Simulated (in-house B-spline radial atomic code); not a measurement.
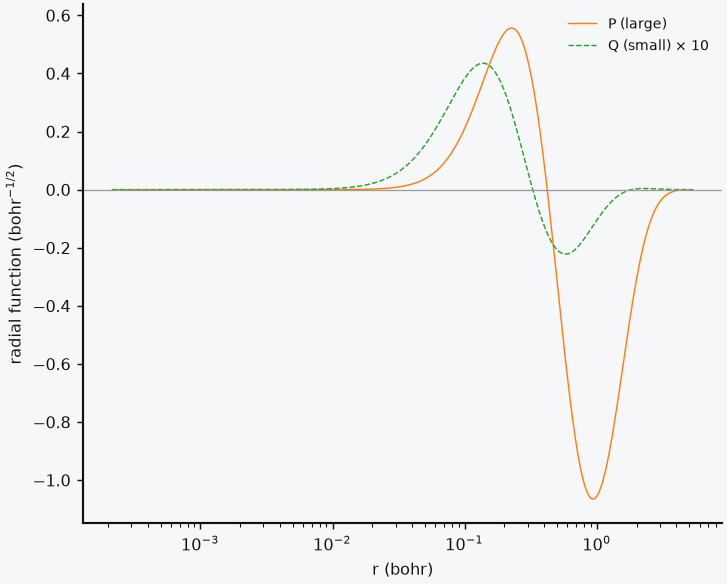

System: the Np¹⁰⁺ ion, configuration [Xe] 4f14 5d10 5f1 6s2 6p2 (open shells shared over both j by 2j + 1). Level of theory: Dirac-Coulomb RPBE, spherical fractional occupations, Fermi nucleus, basis-set limit. Computed with an in-house B-spline radial code.

The plot shows the large and small radial components of one occupied spinor.

Q: Which spinor (n, l, j) is it?

Answer: It is 5f5/2. The spinor has κ = 3: the large component has l = 3 and 1 radial node (r = 0.422 bohr), the small one has l = 2. The small component carries 0.048 % of the norm; ⟨r⟩ = 1.08 bohr and the eigenvalue is −138.1 eV. The nodes of P give n − l − 1 and its extent picks the shell; Q has as many nodes as P for κ < 0 and one more for κ > 0.

The calculation behind this took 2.7 s on one thread (processor not recorded).
